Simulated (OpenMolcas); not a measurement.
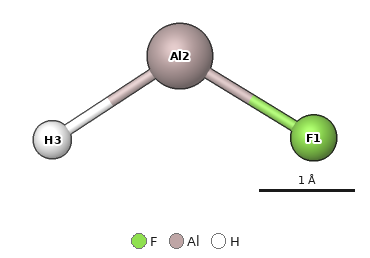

Fig. 1: The structure (ball-and-stick view, seen on its broad side; atoms are numbered from 1 in the order of the input). Sticks mark near contacts. Bond lengths as drawn: Al–F 1.66 Å and Al–H 1.61 Å.

Excited-state calculation of AlHF (part 1 of 2)

- system: AlHF, multiplicity 2, SMILES [F][AlH]
- method: CASSCF/ANO-XS-VDZP (OpenMolcas 26.06)

The geometry comes from this level: PBE0-D4/def2-TZVP.

The input:
```
&GATEWAY
  Coord = struct.xyz
  Basis = ANO-XS-VDZP
  Group = NoSym

&SEWARD

&RASSCF
  FileOrb = $CurrDir/step2.RasOrb
  Spin = 2
  Nactel = 3 0 0
  Inactive = 10
  Ras2 = 3
  CIRoot = 4 4 1
  OrbListing = Nothing

&RASSI
  NrOfJobIphs = 1 all
```

File struct.xyz:
```
3

F      0.907100     0.893200     0.585600
Al    -0.432500     0.318000    -0.199500
H     -0.485400    -1.276100    -0.399300
```

Run on 1 thread of Arm Neoverse V1, 24 GiB of memory available, shared host.

Command:
```bash
export MOLCAS_MEM=1860
pymolcas step12.input > step12.log
```

What the program printed:
```
--- Start Module: gateway ---

                                              &GATEWAY

                       available to each process: 1.9 GB of memory, 1 thread

++    Symmetry information:
      ---------------------

                    Character Table for C1

                             E
                    a        1  x, y, xy, Rz, z, xz, Ry, yz, Rx, I
--

++    Basis set information:
      ----------------------

      Basis set label: F.ANO-XS...3S2P1D.

      Electronic valence basis set:
      ------------------
      Associated Effective Charge   9.000000 au
      Associated Actual Charge      9.000000 au
      Nuclear Model: Finite nucleus - Gaussian distribution
        Gaussian exponent, Xi/bohr**(-2):  5.35469E+08

      Shell  nPrim  nBasis  Cartesian Spherical Contaminant
         s       8       3        X
         p       4       2        X
         d       1       1                 X

      Basis set label: AL.ANO-XS...4S3P1D.

      Electronic valence basis set:
      ------------------
      Associated Effective Charge  13.000000 au
      Associated Actual Charge     13.000000 au
      Nuclear Model: Finite nucleus - Gaussian distribution
        Gaussian exponent, Xi/bohr**(-2):  4.43360E+08

      Shell  nPrim  nBasis  Cartesian Spherical Contaminant
         s      11       4        X
         p       7       3        X
         d       1       1                 X

      Basis set label: H.ANO-XS...2S1P.

      Electronic valence basis set:
      ------------------
      Associated Effective Charge   1.000000 au
      Associated Actual Charge      1.000000 au
      Nuclear Model: Finite nucleus - Gaussian distribution
        Gaussian exponent, Xi/bohr**(-2):  2.12482E+09

      Shell  nPrim  nBasis  Cartesian Spherical Contaminant
         s       4       2        X
         p       1       1        X
--

++    Molecular structure info:
      -------------------------

                    ************************************************
                    **** Cartesian Coordinates / bohr, angstrom ****
                    ************************************************

     Center  Label                x              y              z                     x              y              z
        1      F1               1.714171       1.687903       1.106624              0.907100       0.893200       0.585600
        2      AL2             -0.817307       0.600933      -0.377000             -0.432500       0.318000      -0.199500
        3      H3              -0.917273      -2.411480      -0.754568             -0.485400      -1.276100      -0.399300

                    ***************************************
                    *    InterNuclear Distances / bohr    *
                    ***************************************

               1 F1            2 AL2           3 H3
    1 F1       0.000000
    2 AL2      3.129061        0.000000
    3 H3       5.214736        3.037627        0.000000

                    *******************************************
                    *    InterNuclear Distances / angstrom    *
                    *******************************************

               1 F1            2 AL2           3 H3
    1 F1       0.000000
    2 AL2      1.655828        0.000000
    3 H3       2.759519        1.607443        0.000000
--

            Nuclear Potential Energy             43.39694648 au

--- Stop Module: gateway /rc=_RC_ALL_IS_WELL_ ---

--- Start Module: seward ---

                                              &SEWARD

                       available to each process: 1.9 GB of memory, 1 thread

               SEWARD will generate:
                  Multipole Moment integrals up to order  2
                  Kinetic Energy integrals
                  Nuclear Attraction integrals (finite nuclei - Gaussian type)
                  One-Electron Hamiltonian integrals
                  Velocity integrals
                  Orbital angular momentum around (  0.2041   0.9758   0.2148 )
                  Velocity quadrupole around (  0.2041   0.9758   0.2148 )
                  Two-Electron Repulsion integrals

                   Integrals are discarded if absolute value <: 1.00E-14
                   Integral cutoff threshold is set to       <: 1.00E-16

            Nuclear Potential Energy             43.39694648 au

      Basis set specifications :
      Symmetry species         a
      Basis functions           37

--- Stop Module: seward /rc=_RC_ALL_IS_WELL_ ---

--- Start Module: rasscf ---

                                              &RASSCF

                       available to each process: 1.9 GB of memory, 1 thread

      Header of the ONEINT file:
      --------------------------

      OrdInt status: non-squared

      Cartesian coordinates in angstrom:
      -----------------------------------------------------
      No.  Label        X            Y            Z
      -----------------------------------------------------
       1   F1         0.90710000   0.89320000   0.58560000
       2   AL2       -0.43250000   0.31800000  -0.19950000
       3   H3        -0.48540000  -1.27610000  -0.39930000
      -----------------------------------------------------
      Nuclear repulsion energy =   43.39694648

++    Wave function specifications:
      -----------------------------

      Number of closed shell electrons          20
      Number of electrons in active shells       3
      Max number of holes in RAS1 space          0
      Max nr of electrons in RAS3 space          0
      Number of inactive orbitals               10
      Number of active orbitals                  3
      Number of secondary orbitals              24
      Spin quantum number                      0.5
      State symmetry                             1
--

++    Orbital specifications:
      -----------------------

      Symmetry species                           1
                                                 a
      Frozen orbitals                            0
      Inactive orbitals                         10
      Active orbitals                            3
      RAS1 orbitals                              0
      RAS2 orbitals                              3
      RAS3 orbitals                              0
      Secondary orbitals                        24
      Deleted orbitals                           0
      Number of basis functions                 37
--

++    CI expansion specifications:
      ----------------------------

      Number of CSFs                             8
      Number of determinants                     9
      Number of root(s) required                 4
      Root chosen for geometry opt.              4
      CI roots used                              1     2     3     4
      weights                                0.250 0.250 0.250 0.250
      highest root included in the CI            4
      max. size of the explicit Hamiltonian      8
--

++    Optimization specifications:
      ----------------------------

      RASSCF algorithm: Conventional
      Maximum number of macro iterations       200
      Maximum number of SX iterations          100
      Threshold for RASSCF energy            1.000E-08
      Threshold for max MO rotation          1.000E-01
      Threshold for max BLB element          1.000E-04
      Level shift parameter                  5.000E-01
      Make Quasi-Newton update
--

      The MO-coefficients are taken from the file:
      step2.RasOrb
      Title: RASSCF average (pseudo-natural) orbitals

      Total molecular charge    0.00

      ************************************************************************************************************************
      *                                            Wave function control section                                             *
      ************************************************************************************************************************

                                         RASSCF iterations: Energy and convergence statistics
                                         ----------------------------------------------------

          iter iter root      energy       change     param      element    value   shift minimum  type update hh:mm:ss
 Nr of preliminary CI iterations:   1
        1   1    3    0  -341.67138144    0.00E+00  -4.55E-06   10  16 1 -5.59E-06   0.36   0.00    SX    NO    0:00:00
        2   1    2    0  -341.67138144   -1.91E-10  -2.65E-06   10  16 1 -2.97E-06   0.36   0.00    SX    NO    0:00:00
        3   1    2    0  -341.67138144   -5.66E-11   1.74E-06   10  16 1 -1.59E-06   0.36   0.00    SX    NO    0:00:00
        4   1    2    0  -341.67138144   -1.87E-11   1.28E-06   10  16 1 -8.70E-07   0.36   0.00    SX    NO    0:00:00
      Convergence after  4 iterations
        5   1    2    0  -341.67138144   -1.01E-11   1.28E-06   12  14 1  5.54E-07   0.36   0.00    SX    NO    0:00:00

      ************************************************************************************************************************
                                                      Wave function printout:
                       occupation of active orbitals, and spin coupling of open shells (u,d: Spin up or down)
      ************************************************************************************************************************

      Note: transformation to natural orbitals
      has been made, which may change the order of the CSFs.

      printout of CI-coefficients larger than  0.05 for root  1
      energy=    -341.837744
      conf/sym  111     Coeff  Weight
             1  2u0  -0.98653 0.97324
             4  udu   0.11122 0.01237
             6  uud  -0.11813 0.01395

      printout of CI-coefficients larger than  0.05 for root  2
      energy=    -341.727814
      conf/sym  111     Coeff  Weight
             2  u20  -0.06691 0.00448
             3  20u   0.99323 0.98650
             7  u02   0.09477 0.00898

      printout of CI-coefficients larger than  0.05 for root  3
      energy=    -341.584218
      conf/sym  111     Coeff  Weight
             2  u20  -0.96730 0.93567
             3  20u  -0.08766 0.00768
             5  02u  -0.05225 0.00273
             7  u02   0.23221 0.05392

      printout of CI-coefficients larger than  0.05 for root  4
      energy=    -341.535749
      conf/sym  111     Coeff  Weight
             1  2u0   0.14989 0.02247
             4  udu   0.90832 0.82504
             6  uud  -0.38520 0.14838
             8  0u2  -0.06415 0.00411

      Natural orbitals and occupation numbers for root  1
      sym 1:   1.996418   1.000000   0.003582

      Natural orbitals and occupation numbers for root  2
      sym 1:   1.995319   0.009037   0.995644

      Natural orbitals and occupation numbers for root  3
      sym 1:   1.010587   1.876793   0.112620

      Natural orbitals and occupation numbers for root  4
      sym 1:   1.239151   1.000000   0.760849

      ************************************************************************************************************************
      *                                                    Final results                                                     *
      ************************************************************************************************************************

++    Final optimization conditions:
      ------------------------------

      Average CI energy                            -341.67138144
      RASSCF energy for state  4                   -341.53574917
      Super-CI energy                                -0.00000000
      RASSCF energy change                           -0.00000000
      Max change in MO coefficients               1.649E-06
      Max non-diagonal density matrix element     1.275E-06
      Maximum BLB matrix element                  5.539E-07
      (orbital pair  12,  14 in symmetry   1)
      Norm of electronic gradient            3.025E-01
--

      Final state energy(ies):
      ------------------------

::    RASSCF root number  1 Total energy:   -341.83774425
::    RASSCF root number  2 Total energy:   -341.72781404
::    RASSCF root number  3 Total energy:   -341.58421829
::    RASSCF root number  4 Total energy:   -341.53574917
      Von Neumann Entropy (Root   1) =  0.51892

      Mulliken population analysis for root number:  1
      -----------------------------------------------

++    Molecular charges:
      ------------------

      Mulliken charges per centre
      ---------------------------

                F1      AL2     H3
      Total    9.6219 12.2606  1.1175

      N-E     -0.6219  0.7394 -0.1175

      Total electronic charge=   23.000000

      Total            charge=   -0.000000
--

      Expectation values of various properties for root number:  1
      -----------------------------------------------------------

++    Molecular properties:
      ---------------------

      Charge (e):
                      =   -0.0000
      Dipole Moment (debye):
      Origin of the operator (angstrom)=    0.1080    0.5164    0.1137
                   X= -2.7939E+00               Y= -5.1919E-01               Z= -1.5643E+00           Total=  3.2439E+00
      Quadrupole Moment (debye*angstrom):
      Origin of the operator (angstrom)=    0.1080    0.5164    0.1137
                  XX= -1.7887E+01              XY= -7.4330E-01              XZ= -1.2584E+00              YY= -2.1075E+01
                  YZ= -9.7824E-01              ZZ= -1.6489E+01
      In traceless form (debye*angstrom)
                  XX=  8.9482E-01              XY= -1.1149E+00              XZ= -1.8876E+00              YY= -3.8869E+00
                  YZ= -1.4674E+00              ZZ=  2.9921E+00
--

      Mulliken spin population analysis for root number:  1
      ---------------------------------------------------

++    Molecular charges:
      ------------------

      Mulliken spin population per centre
      ---------------------------

                F1      AL2     H3
      Total    0.0078  0.9129  0.0793

      Total electronic spin=    1.000000
--

      LoProp population analysis for root number:  1
      -----------------------------------------------

++    LoProp analysis:
      ----------------

++    Static properties:
      ------------------

      LoProp Charges per center

                   F1       AL2      H3
      Nuclear      9.0000  13.0000   1.0000
      Electronic  -9.6243 -12.2007  -1.1750

      Total       -0.6243   0.7993  -0.1750
--

      Natural Bond Order analysis for root number:  1

++    Natural Bond Order analysis
      ---------------------------
      Based on LoProp computed density
      -------------------------------------------------------------------------------------
      Atom A       Atom B       Bond Order
      -------------------------------------------------------------------------------------
      NBO located      0.924 non-bonded electrons on atom F1
      NBO located      0.951 non-bonded electrons on atom F1
      NBO located      1.000 non-bonded electrons on atom F1
      NBO located      1.001 non-bonded electrons on atom F1
      NBO located      0.993 non-bonded electrons on atom AL2
      NBO located      1.000 non-bonded electrons on atom AL2
      NBO located      0.996 non-bonded electrons on atom AL2
      NBO located      0.998 non-bonded electrons on atom AL2
      NBO located      0.998 non-bonded electrons on atom AL2
      The remaining    3.151 electrons are to be considered as diffuse
--

--

      Von Neumann Entropy (Root   2) =  0.53953

      Mulliken population analysis for root number:  2
      -----------------------------------------------
```

The OpenMolcas run behind this (3 atoms in its input) needed 3.6 s of wall time on one thread of Arm Neoverse V1. The machine was shared, so the time is rough.
